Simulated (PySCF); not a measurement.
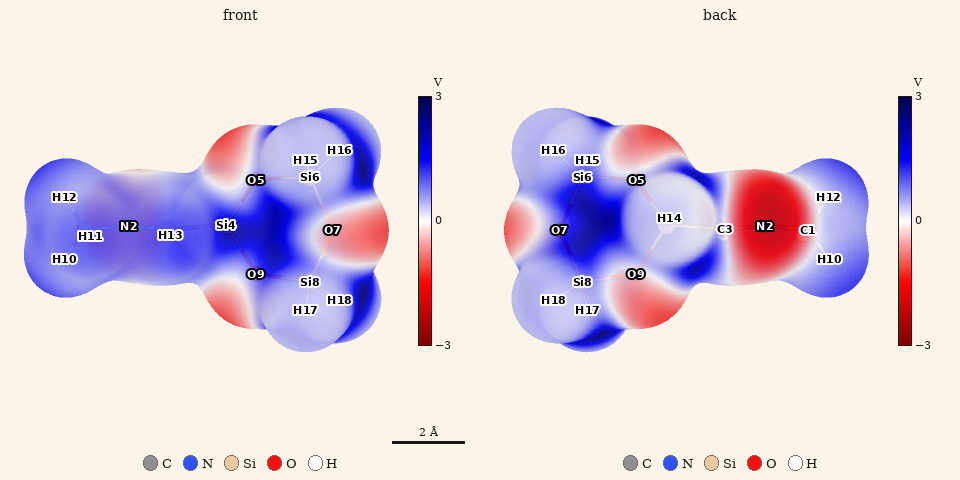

The picture shows: C₂H₉NO₃Si₃. The molecular electrostatic potential painted on the density surface at 0.004 e/bohr³, seen from the front and from behind; red is negative and blue positive.

Geometry: GFN2-xTB.

Theory: PBE0/pcSseg-1, SCF density, gas phase, non-relativistic in PySCF 2.14.0.

```xyz
18

C    -3.7934   -0.2701    0.0293
N    -2.5435   -0.1509   -0.6528
C    -1.4647   -0.1144   -0.0082
Si    0.1957    0.0363   -0.8814
O     0.9102    1.4012   -0.3485
Si    2.3674    1.6496    0.3279
O     3.0869    0.2130    0.5728
Si    2.5831   -1.2997    0.2587
O     1.1039   -1.2337   -0.4124
H    -4.2955   -1.1650   -0.3411
H    -3.6987   -0.3250    1.1235
H    -4.4097    0.5882   -0.2416
H    -1.4736   -0.1749    1.0978
H     0.2066    0.0726   -2.3323
H     2.1186    2.2352    1.6351
H     3.1839    2.3649   -0.6380
H     2.4237   -1.9759    1.5362
H     3.4904   -1.8449   -0.7367
```

Q: Where is the surface potential most negative and most positive?

A: The most negative region (about −1.9 V) lies over N2, the most positive (about +2.5 V) over Si4, Si6 and Si8. N2 is a likely acceptor of a hydrogen bond.

Q: How polar is the molecule by this calculation?

A: Its dipole moment is 1.41 D.

Cost: the PBE0/pcSseg-1 NMR shielding run behind this (18 atoms in its input) took 43 s (wall time) on one thread of Arm Neoverse V2, with a peak memory of 0.94 GiB. The host was shared with other jobs.
